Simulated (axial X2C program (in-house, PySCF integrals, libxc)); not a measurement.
MtP: relativistic diatomic calculation

- system: MtP, single determinant with Ω = 4.
- method: PW91, two-component X2C with atomic mean-field Coulomb and Gaunt terms, Mt dyall-cv3z, P dyall-v3z (cores contracted) (axial X2C program (in-house, PySCF integrals, libxc))

### Input
```
{"zs": [109, 15], "q": 0, "bas": ["dyall-cv3z", "dyall-v3z"], "levels": ["PBE0", "HF", "PW91"], "cc": true, "r0": 2.27, "thr": -2.0, "nmax": 90, "npts": 10, "nst": 2, "ntry": 6}
```

The line is the task of a batch: nuclear charges, charge, bases, the levels to run, a first guess of the distance and further settings. This report covers PW91 with spin-orbit coupling. The log is that of the reference distance 2.112 Å.

Hardware: 1 thread of Arm Neoverse V1, 24 GiB of memory available, shared host.

The run was one of a batch that the task file lists, launched with:
```bash
python <driver script> task.json out
```

### Output
```
two-component X2C + atomic mean field  PW91
basis functions 267  fitting functions 1233  grid points 5078
iter        total energy     max residual
   1     -44210.938774447     1.13e+00
   2     -44210.946275002     1.74e-02
   3     -44210.946845839     9.66e-02
   4     -44210.947043208     8.50e-02
   5     -44210.947132000     1.85e-02
   6     -44210.947152981     9.25e-03
   7     -44210.947156009     2.96e-03
   8     -44210.947156710     1.62e-03
   9     -44210.947156784     5.10e-04
  10     -44210.947156796     5.83e-05
  11     -44210.947156796     3.12e-05
  12     -44210.947156797     1.47e-05
converged
one-electron -60272.99563552  Coulomb 16419.02833292  exact exchange 0.00000000  xc functional -710.13920664  nuclear repulsion 409.66133516  atomic mean-field constant -56.50198272
```

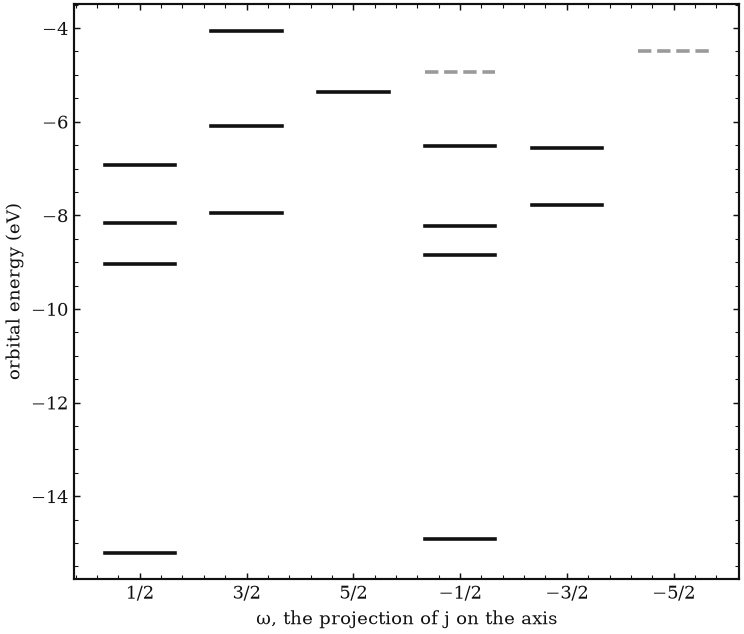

*Orbital energies near the frontier at 2.11 Å, filled (solid) and empty (dashed).*

The highest filled spinor (3/2; 40 % Mt d, 38 % P p) lies at −4.05 eV, the lowest empty one (−1/2; 40 % P p, 28 % Mt p) at −4.94 eV.

### What the run reported

- outcome: not converged in a step after the SCF shown
- wall time: 4.3 s
- peak memory: 0.94 GiB

### Diagnosis

The SCF whose log is shown converged, but a later step did not. The run therefore gave no full result.
